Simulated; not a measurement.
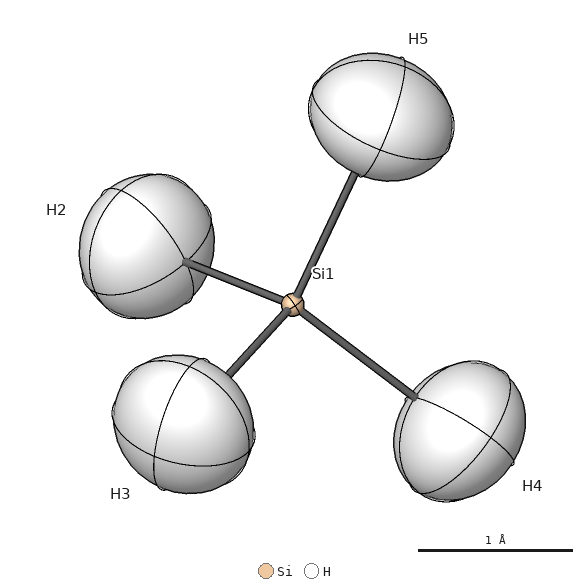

Displacement ellipsoids at the 50 % level, enlarged 3 times, from the internal vibrations of the free molecule (harmonic, no overall translation or rotation; no half-axis is drawn under 0.075 Å). Vibrations computed with RKS PBE0-D4/def2-TZVP. Temperature: 298 K.

> Which atom moves most?

H2, H3, H4, H5, with U_eq = 0.0097 Å².

List U_eq and the three principal root-mean-square amplitudes for each kind of atom.

```tsv
atom	U_eq (Å²)	rms amplitudes (Å)
Si1	0.00007	0.008, 0.008, 0.008
H2, H3, H4, H5	0.0097	0.085, 0.104, 0.104
```

Timing: the PBE0-D4/def2-TZVP vibrational analysis behind this (5 atoms in its input) took 3.9 s of wall time on 4 threads of AMD EPYC 7R13. The host was shared, and the program was a development build.
